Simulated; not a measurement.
# Sc/GaN/Zr: the effect of an inserted layer

Aim: how does a layer inserted at one face change the conductance of Sc/GaN/Zr? The lower electrode is Sc hcp(0001), the upper one Zr hcp(0001); the barrier is GaN zinc blende(111) (whole bilayers). In the first transport cell, after relaxation, the nearest pair of electrode and barrier is Sc–N at 2.04 Å, along the normal, at the lower face and Zr–Ga at 3.14 Å, at a slant, at the upper one. Added layers are forced onto the same net, whatever their own spacing. All share a net of side 3.32 Å, which strains the lower electrode by +0.0 %, the upper one by +2.8 % and the barrier by +3.2 %, against typed lattice constants near PBE's. The first steps treat the bulk electrodes alone.

Main program and level: unnamed code; PBE DFT, plane waves, PAW files, in the first sound run; inputs show where later runs differ.

### Step 1. Starting point

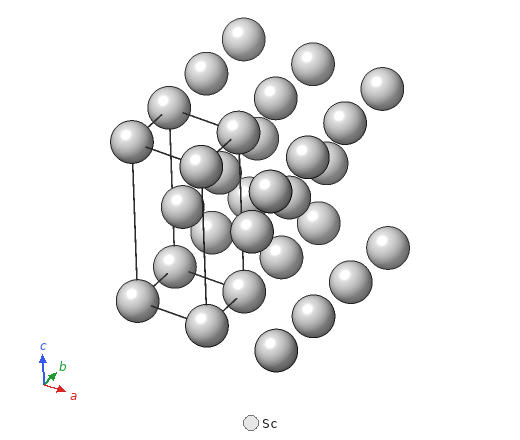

Start, viewed slightly off an axis; scandium white. 2×3×1 cells are drawn. Some periodic images of atoms are drawn too.

### Step 2. Layer spacing of the electrode, electrode Sc hcp(0001)

The electrode is held to the junction's net and relaxed along the normal; its spacing is used for the ideal lead layers.

File input.yaml:

```yaml
crystal:
  lattice:
    - [3.32, 0.0, 0.0]
    - [-1.66, 2.8752043406, 0.0]
    - [0.0, 0.0, 5.16]
  atoms:
    - { symbol: Sc, position: [0.0, 0.0, 0.0] }
    - { symbol: Sc, position: [0.3333333333, 0.6666666667, 0.5] }
kpoints:
  mp_grid: { grid: [12, 12, 6] }
scf:
  occupations: { method: fermi_dirac, width: 0.1 }
  max_iter: 150
hamiltonian:
  xc: pbe
relax:
  f_tol: 0.01
  max_steps: 40
  cell: { fix: [a, b, angles] }
```

Run with:

```sh
> dft run input.yaml --threads 4 --pin off --max-ram 12288MiB --backend cpu --events-out ev --progress --plain --runs-dir out
```

Numbers of over 12 decimals in the logs are rounded to 6 here.

The log of the run:

```text
Engine: dft, aarch64-unknown-linux-gnu
Pseudopotentials: kind: paw
Pseudopotential: Sc, paw, valence charge 11, recommended cutoff 420 eV (normal), Sc.paw
Functional definition: PBE
  parameter kappa = 0.804
  parameter beta = 0.066725
  exchange = pbe_x(kappa = kappa, mu = beta*pi^2/3)
  correlation = pbe_c(beta = beta)
Crystal: 2 atoms, lattice volume = 49.256 Å³
Basis set: ecut = 420 eV, 965 PW (Γ), exchange–correlation on 48×48×72 points (8 copies of the dense FFT grid, shifted against one another)
Bands: 15, of which v1, the nominal top of the filled ones, is band 11 counted from 1 (10 counted from 0)
Symmetry: 24 space group operations
Space group: P63/mmc (ITA 194), of the structure as read, at distance tolerance 3.7e-5 Å
k-points: 76 of 864
Non-local potential: Sc, projectors of the file, l = 0: 3, l = 1: 2, l = 2: 3, l = 3: 1
PAW form: soft (Blöchl's): semilocal exchange-correlation on the pseudo side does not see the compensation charge
PAW one-centre angular grid: Sc, 590 points (default); XC on 64 Gauss nodes
Initial density: superposition of atomic densities (neutral atoms: chi_scale 0, normalization atom), corrected by the library's trained network
Initial wavefunctions: pseudopotential atomic-orbital guess
Functional: x = pbe(κ = 0.804, μ = 0.219515), c = pbe(β = 0.066725)
SCF iter   1: F=—  HF=-4271.683797 eV  |F-HF|=—  |Δ(HF+E_count)|=         —  Δρ=1.87e-3  dr2=1.60e-3  ethr=1.77e-3  ⟨swp⟩=3.1  Hψ=4684  notcnv=0
preconditioner: auto → none  [metal: Δε(μ)=0.033 eV  Ē_g=2.495 eV  σ=0.100 eV  W_gap=0.08  n_scr=8 (ndim 8)  ℏωp=13.0 eV  f_vac=0.000  D(μ)=3.86/eV (n_scr^D=36)  sad-step TF]
SCF iter   2: F=—  HF=-4271.683175 eV  |F-HF|=—  |Δ(HF+E_count)|=   6.22e-4  Δρ=1.16e-3  dr2=6.99e-4  ethr=7.28e-6  ⟨swp⟩=1.2  Hψ=1852  notcnv=0
SCF iter   3: F=—  HF=-4271.683221 eV  |F-HF|=—  |Δ(HF+E_count)|=   4.63e-5  Δρ=1.33e-4  dr2=7.62e-6  ethr=3.18e-6  ⟨swp⟩=2.0  Hψ=1360  notcnv=0
SCF iter   4: F=—  HF=-4271.683174 eV  |F-HF|=—  |Δ(HF+E_count)|=   4.76e-5  Δρ=2.83e-5  dr2=2.78e-7  ethr=3.46e-8  ⟨swp⟩=2.2  Hψ=1958  notcnv=0
iter 5 did not close the SCF: its close was put off for the readings that it lacked (scf_convergence_deferred on its scf_iter line)
SCF iter   5: F=-4271.683174 eV  HF=-4271.683174 eV  |F-HF|=4.22e-9  |Δ(HF+E_count)|=   6.03e-9  Δρ=5.41e-6  dr2=5.51e-9  ethr=1.26e-9  ⟨swp⟩=2.3  Hψ=1951  notcnv=0
SCF iter   6: F=-4271.683174 eV  HF=-4271.683174 eV  |F-HF|=1.91e-11  |Δ(HF+E_count)|=   4.88e-9  Δρ=8.77e-7  dr2=2.58e-10  ethr=2.50e-11  ⟨swp⟩=1.0  Hψ=3430  notcnv=0
SCF 1 converged in 6 iterations: F = -4271.683174 eV  dr2 = 2.58e-10
  greatest PAW one-centre occupation: 0.998 electrons in one spin orbital (limit 2), on the Sc atom at site 1 (counted from 0), in its partial waves of l = 0
relax step   1: F+E_penalty+E_count = -4271.68317359 eV  Δ(F+E_penalty+E_count) = +0.000e0 eV  max|allowed force component| = 1.527e-16 eV/Å  Δτ_max = 0.0000 Å  P = +0.194 GPa  Ω = 49.256 Å³  fix = [a, b, alpha, beta, gamma]  reactions: a +0.060, b +0.060 GPa  (6 SCF iters, dr2 threshold 1.00e-7 eV, accepted)
Crystal: 2 atoms, lattice volume = 49.476 Å³
Basis set: ecut = 420 eV, 977 PW (Γ), exchange–correlation on 48×48×72 points (8 copies of the dense FFT grid, shifted against one another)
Initial density: handed on by an earlier stage of this run
Initial wavefunctions: those handed on with the density
iter 1 solved again at ethr=1.49e-8 eV; its pass at ethr=3.10e-3 eV (dr2=3.28e-6 eV) is discarded
SCF iter   1: F=—  HF=-4271.683514 eV  |F-HF|=—  |Δ(HF+E_count)|=         —  Δρ=1.24e-4  dr2=4.43e-6  ethr=1.49e-8  ⟨swp⟩=3.2  Hψ=8337  notcnv=0
preconditioner: auto → none  [metal: Δε(μ)=0.033 eV  Ē_g=2.482 eV  σ=0.100 eV  W_gap=0.08  n_scr=8 (ndim 8)  ℏωp=12.9 eV  f_vac=0.000  D(μ)=3.91/eV (n_scr^D=36)]
SCF iter   2: F=—  HF=-4271.683471 eV  |F-HF|=—  |Δ(HF+E_count)|=   4.27e-5  Δρ=5.93e-5  dr2=9.13e-7  ethr=1.49e-8  ⟨swp⟩=1.0  Hψ=1142  notcnv=0
iter 3 did not close the SCF: its close was put off for the readings that it lacked (scf_convergence_deferred on its scf_iter line)
SCF iter   3: F=-4271.683472 eV  HF=-4271.683472 eV  |F-HF|=7.67e-9  |Δ(HF+E_count)|=   6.53e-7  Δρ=5.97e-6  dr2=8.51e-9  ethr=4.15e-9  ⟨swp⟩=2.0  Hψ=1363  notcnv=0
iter 4 did not close the SCF: its close was put off for the readings that it lacked (scf_convergence_deferred on its scf_iter line)
SCF iter   4: F=-4271.683472 eV  HF=-4271.683472 eV  |F-HF|=0.00e0  |Δ(HF+E_count)|=   8.85e-9  Δρ=3.97e-7  dr2=3.42e-11  ethr=3.87e-11  ⟨swp⟩=2.3  Hψ=1844  notcnv=0
iter 5 did not close the SCF: its close was put off for the readings that it lacked (scf_convergence_deferred on its scf_iter line)
SCF iter   5: F=-4271.683472 eV  HF=-4271.683472 eV  |F-HF|=9.09e-13  |Δ(HF+E_count)|=  1.27e-11  Δρ=1.19e-7  dr2=5.78e-12  ethr=1.00e-12  ⟨swp⟩=2.3  Hψ=1702  notcnv=0
SCF iter   6: F=-4271.683472 eV  HF=-4271.683472 eV  |F-HF|=1.82e-12  |Δ(HF+E_count)|=    0.00e0  Δρ=2.23e-8  dr2=1.15e-13  ethr=1.00e-12  ⟨swp⟩=1.0  Hψ=2584  notcnv=0
SCF 2 converged in 6 iterations: F = -4271.683472 eV  dr2 = 1.15e-13
relax step   2: F+E_penalty+E_count = -4271.68347178 eV  Δ(F+E_penalty+E_count) = -2.982e-4 eV  max|allowed force component| = 1.781e-16 eV/Å  Δτ_max = 0.0000 Å  P = -0.038 GPa  Ω = 49.476 Å³  energy of the carried Pulay correction = -3.204e-5 eV  fix = [a, b, alpha, beta, gamma]  reactions: a -0.067, b -0.067 GPa  (6 SCF iters, dr2 threshold 2.00e-7 eV, accepted)
Initial wavefunctions: pseudopotential atomic-orbital guess (no wavefunctions were taken with the density)
iter 1 solved again at ethr=1.86e-9 eV; its pass at ethr=3.10e-3 eV (dr2=4.09e-7 eV) is discarded
SCF iter   1: F=—  HF=-4271.683549 eV  |F-HF|=—  |Δ(HF+E_count)|=         —  Δρ=9.78e-6  dr2=4.53e-9  ethr=1.86e-9  ⟨swp⟩=3.0  Hψ=7980  notcnv=0
SCF iter   2: F=—  HF=-4271.683505 eV  |F-HF|=—  |Δ(HF+E_count)|=   4.39e-5  Δρ=4.63e-6  dr2=9.28e-10  ethr=2.06e-11  ⟨swp⟩=2.0  Hψ=1999  notcnv=0
iter 3 did not close the SCF: its close was put off for the readings that it lacked (scf_convergence_deferred on its scf_iter line)
SCF iter   3: F=-4271.683505 eV  HF=-4271.683505 eV  |F-HF|=1.36e-10  |Δ(HF+E_count)|=   1.40e-8  Δρ=5.05e-7  dr2=1.66e-11  ethr=4.22e-12  ⟨swp⟩=2.0  Hψ=1979  notcnv=0
iter 4 did not close the SCF: its close was put off for the readings that it lacked (scf_convergence_deferred on its scf_iter line)
SCF iter   4: F=-4271.683505 eV  HF=-4271.683505 eV  |F-HF|=9.09e-13  |Δ(HF+E_count)|=  1.38e-10  Δρ=6.89e-8  dr2=4.56e-13  ethr=1.00e-12  ⟨swp⟩=1.0  Hψ=1140  notcnv=0
iter 5 did not close the SCF: its close was put off for the readings that it lacked (scf_convergence_deferred on its scf_iter line)
SCF iter   5: F=-4271.683505 eV  HF=-4271.683505 eV  |F-HF|=0.00e0  |Δ(HF+E_count)|=  9.09e-13  Δρ=9.35e-9  dr2=2.78e-14  ethr=1.00e-12  ⟨swp⟩=1.0  Hψ=1140  notcnv=0
iter 6 did not close the SCF: its close was put off for the readings that it lacked (scf_convergence_deferred on its scf_iter line)
SCF iter   6: F=-4271.683505 eV  HF=-4271.683505 eV  |F-HF|=0.00e0  |Δ(HF+E_count)|=    0.00e0  Δρ=1.43e-9  dr2=2.78e-16  ethr=1.00e-12  ⟨swp⟩=1.0  Hψ=1140  notcnv=0
SCF iter   7: F=-4271.683505 eV  HF=-4271.683505 eV  |F-HF|=2.73e-12  |Δ(HF+E_count)|=  1.82e-12  Δρ=1.78e-10  dr2=1.10e-17  ethr=1.00e-12  ⟨swp⟩=1.2  Hψ=2601  notcnv=0
SCF 3 converged in 7 iterations: F = -4271.683505 eV  dr2 = 1.10e-17
relax step   3: F+E_penalty+E_count = -4271.68350534 eV  Δ(F+E_penalty+E_count) = -3.356e-5 eV  max|allowed force component| = 1.781e-16 eV/Å  Δτ_max = 0.0000 Å  P = -0.038 GPa  Ω = 49.476 Å³  fix = [a, b, alpha, beta, gamma]  reactions: a -0.067, b -0.067 GPa  stress off target by 1.93e-2 GPa on what of the cell is left free  SCF on the basis re-selected at this cell (its energy is not comparable with the rows above)  (7 SCF iters)
basis re-selected at this cell: Δ(F+E_penalty+E_count) = -3.356e-5 eV, ΔP = -0.000 GPa vs the last step (what re-selecting the basis moved, of the pressure what is left beyond the Pulay correction that the steps carried, after the strain that the cell walked since its last selection, with what the two solves' SCF thresholds leave and, on support functions, any second-order correction that the steps lacked; it is no m [...]
SCF converged after 7 iterations
Free energy (F): -4271.683505 eV
Harris-Foulkes:  -4271.683505 eV  (|F-HF|=2.73e-12)
Internal energy: -4271.558264 eV  (E = F + TS)
E sigma→0 (E₀):  -4271.620884 eV
Entropy (-TS):   -0.125242 eV (-62.621 meV/atom)
Fermi energy:    9.213557 eV
--- Per-component energies (eV) ---
  E_band       = -338.476513
  E_kinetic    = 520.486009
  E_local      = -1690.006162  (includes V_loc(G=0)·N_el)
  E_nonlocal   = 166.422092
  E_hartree    = 577.033514
  E_xc         = -208.016780
  E_vxc        = -257.430070  (∫ρ·V_xc dr)
  E_paw        = -1910.924052  (= ΣΔE_a)
  E_vpaw       = -232.015429  (= ΣTr[D̂ρ^β])
  E_aug_tail   = 0.000020  (compensation charges beyond the density's cutoff)
  E_ewald      = -1726.552904
  E_smearing   = -0.125242  (= −TS)
  E_closure    = -0.000000  (closes the sum)
  Σ components = -4271.683505   (vs F -4271.683505, Δ=0.00e0)
--- Forces (eV/Å), atoms counted from 1 ---
  atom   1  Sc     0.00000000     0.00000000     0.00000000
  atom   2  Sc    -0.00000000    -0.00000000    -0.00000000
  max |Σ_I F_I| component: 2.78e-17 eV/Å
--- Stress (GPa, compression-positive) ---
       -0.066977      -0.000000       0.000000
       -0.000000      -0.066977       0.000000
        0.000000       0.000000       0.019316
  P = ⅓ Tr σ = -0.0382 GPa (-0.382 kbar)
--- Relaxed structure (2 steps of the walk, 2 accepted, 1 SCFs on fresh bases) ---
  F+E_penalty+E_count = -4271.68350534 eV   max|allowed force component| = 1.781e-16 eV/Å   (the final SCF, on the basis selected at the relaxed cell)
  cell:  # Å, volume = 49.4757 Å³
    - [3.320000, 0, 0]
    - [-1.660000, 2.875204, 0]
    - [0, 0, 5.183048]
  atoms:
    - { symbol: Sc, position: [9.251858539620026e-18, -5.0885221963063406e-17, 0] }
    - { symbol: Sc, position: [0.333333, 0.666667, 0.5] }
```

Run time: 5 s. Hardware: 4 threads of Arm Neoverse V2, shared host; peak memory 0.34 GiB.

The steps of the relaxation:

```csv
step,energy less that of the first step (eV),largest force component (eV/Å),pressure (GPa),volume (Å³)
1,0.0000,0.0000,0.19,49.26
2,-0.0003,0.0000,-0.04,49.48
3*,-0.0003,0.0000,-0.04,49.48
```

Relaxation steps marked * repeat the geometry before them on a plane-wave basis chosen anew for their cell, so energy and pressure can jump there.

Forces are held to the 24 operations that the run works with; a distortion that breaks them can't arise in this run.

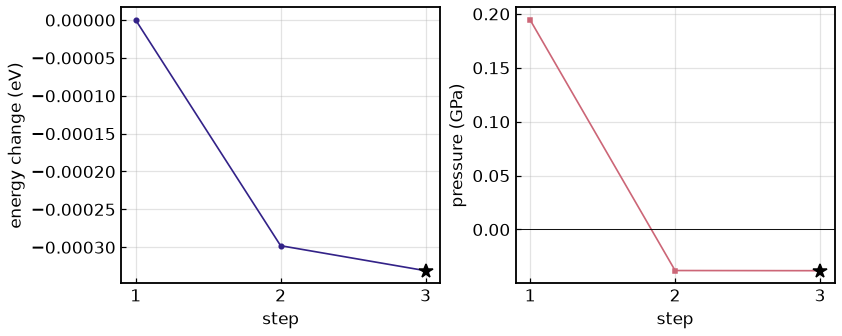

Energy and pressure along the relaxation. Stars mark steps on a basis chosen anew.

```csv
"conventional cell, symmetrised",before,after,change
a (Å),3.320,3.320,+0.0 %
b (Å),3.320,3.320,+0.0 %
c (Å),5.160,5.183,+0.4 %
volume (Å³/atom),24.63,24.74,+0.4 %
```

The relaxed structure:

```
Sc
1.0
     3.32000    0.00000    0.00000
    -1.66000    2.87520    0.00000
     0.00000    0.00000    5.18305
Sc
2
Direct
  0.00000 0.00000 0.00000
  0.33333 0.66667 0.50000
```

This step gave:

```
free energy  : -4271.6835 eV
Fermi energy : 9.214 eV
pressure     : -0.03821 GPa
```

### Step 3. The strained electrode, electrode Zr hcp(0001)

System of this step: Zr. The structure is hexagonal, space group P6_3/mmc (No. 194). The conventional cell has a = 3.320 Å, b = 3.320 Å, c = 5.069 Å, α = 90.00°, β = 90.00°, γ = 120.00°. Nearest to Zr lie 12 Zr at 3.18 to 3.32 Å.

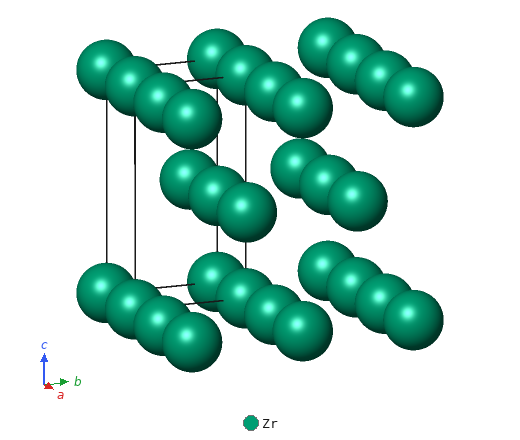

The cell of this step (zirconium teal). 3×2×1 cells are drawn. Some periodic images of atoms are drawn too.

The electrode is held to the junction's net and relaxed along the normal; its spacing is used for the ideal lead layers.

input.yaml, the sections that differ from step 2:

```yaml
crystal:
  lattice:
    - [3.32, 0.0, 0.0]
    - [-1.66, 2.8752043406, 0.0]
    - [0.0, 0.0, 5.0691609907]
  atoms:
    - { symbol: Zr, position: [0.0, 0.0, 0.0] }
    - { symbol: Zr, position: [0.3333333333, 0.6666666667, 0.5] }
# kpoints, scf, hamiltonian, relax: as in step 2
```

The log of the run:

```text
[...]
Crystal: 2 atoms, lattice volume = 48.389 Å³
Basis set: ecut = 420 eV, 953 PW (Γ), exchange–correlation on 48×48×72 points (8 copies of the dense FFT grid, shifted against one another)
Bands: 16, of which v1, the nominal top of the filled ones, is band 12 counted from 1 (11 counted from 0)
Symmetry: 24 space group operations
[...]
k-points: 76 of 864
[...]
SCF iter   1: F=—  HF=-8367.672846 eV  |F-HF|=—  |Δ(HF+E_count)|=         —  Δρ=3.14e-3  dr2=2.59e-3  ethr=1.77e-3  ⟨swp⟩=5.0  Hψ=11292  notcnv=0
automatic band count: the SCF goes on with 20 bands, as 16 were too few: the levels above may hold too much charge
[...]
SCF iter   2: F=—  HF=-8367.671549 eV  |F-HF|=—  |Δ(HF+E_count)|=   1.30e-3  Δρ=1.85e-3  dr2=9.63e-4  ethr=1.08e-5  ⟨swp⟩=2.7  Hψ=2913  notcnv=0
[...]
SCF iter   6: F=-8367.671714 eV  HF=-8367.671714 eV  |F-HF|=2.73e-11  |Δ(HF+E_count)|=   5.29e-9  Δρ=1.09e-6  dr2=2.01e-10  ethr=2.15e-10  ⟨swp⟩=2.0  Hψ=4814  notcnv=0
SCF 1 converged in 6 iterations: F = -8367.671714 eV  dr2 = 2.01e-10
[...]
relax step   1: F+E_penalty+E_count = -8367.67171383 eV  Δ(F+E_penalty+E_count) = +0.000e0 eV  max|allowed force component| = 8.905e-17 eV/Å  Δτ_max = 0.0000 Å  P = -2.697 GPa  Ω = 48.389 Å³  fix = [a, b, alpha, beta, gamma]  reactions: a -4.030, b -4.030 GPa  (6 SCF iters, dr2 threshold 1.00e-7 eV, accepted)
Bands: 20, of which v1, the nominal top of the filled ones, is band 12 counted from 1 (11 counted from 0)
[...]
SCF iter   1: F=—  HF=-8367.671724 eV  |F-HF|=—  |Δ(HF+E_count)|=         —  Δρ=1.09e-6  dr2=2.30e-10  ethr=6.12e-8  ⟨swp⟩=3.7  Hψ=10390  notcnv=0
eigensolver tolerance schedule: the retry pair's looser diagonalisation over-reported the residual by 63934.37 of it (diagonalisation noise at an unbounded share of the residual, at the tolerance the schedule requests for it); recorded, not acted on — ethr = c·dr2/N_el stays at c = 1.0e-1
[...]
SCF iter   2: F=—  HF=-8367.671714 eV  |F-HF|=—  |Δ(HF+E_count)|=   9.93e-6  Δρ=5.26e-7  dr2=3.53e-11  ethr=1.00e-12  ⟨swp⟩=2.8  Hψ=2948  notcnv=0
[...]
SCF iter   7: F=-8367.671714 eV  HF=-8367.671714 eV  |F-HF|=1.82e-12  |Δ(HF+E_count)|=  1.82e-12  Δρ=8.81e-11  dr2=1.17e-18  ethr=1.00e-12  ⟨swp⟩=2.0  Hψ=3564  notcnv=0
SCF 2 converged in 7 iterations: F = -8367.671714 eV  dr2 = 1.17e-18
relax step   2: F+E_penalty+E_count = -8367.67171383 eV  Δ(F+E_penalty+E_count) = -3.820e-11 eV  max|allowed force component| = 7.055e-17 eV/Å  Δτ_max = 0.0000 Å  P = -2.697 GPa  Ω = 48.389 Å³  fix = [a, b, alpha, beta, gamma]  reactions: a -4.030, b -4.030 GPa  stress off target by 2.90e-2 GPa on what of the cell is left free  SCF on the basis re-selected at this cell (its energy is not comparable with the rows above)  (7 SCF iters)
[...]
SCF converged after 7 iterations
Free energy (F): -8367.671714 eV
[...]
Internal energy: -8367.600746 eV  (E = F + TS)
E sigma→0 (E₀):  -8367.636230 eV
Entropy (-TS):   -0.070968 eV (-35.484 meV/atom)
Fermi energy:    13.378621 eV
[...]
--- Stress (GPa, compression-positive) ---
       -4.030495       0.000000       0.000000
        0.000000      -4.030495       0.000000
        0.000000       0.000000      -0.028953
  P = ⅓ Tr σ = -2.6966 GPa (-26.966 kbar)
--- Relaxed structure (1 steps of the walk, 1 accepted, 1 SCFs on fresh bases) ---
[...]
cell:  # Å, volume = 48.3886 Å³
    - [3.320000, 0.0, 0.0]
    - [-1.660000, 2.875204, 0.0]
    - [0.0, 0.0, 5.0691609907]
  atoms:
    - { symbol: Zr, position: [9.251858539620026e-18, -5.0885221963063406e-17, 0.0] }
    - { symbol: Zr, position: [0.333333, 0.666667, 0.5] }
```

Run time: 1.7 s. Hardware: 4 threads; peak memory 0.38 GiB; 6.2 s of CPU time.

Little changed from the start: no atom moved by 0.005 Å and no cell edge by 0.1 %.

This step gave:

```
free energy  : -8367.6717 eV
Fermi energy : 13.38 eV
pressure     : -2.697 GPa
```

(Continued in part 2 of 6.)

[Logs are printed without paths, hosts, clocks, repeated set-up lines and the standing remarks that a program may print on its own settings, such as how far it seeks lower states.]

[Hosts, paths, dates, database ids (printed as entryN), source tags and the programs' standing remarks are cut or masked in the printed files.]
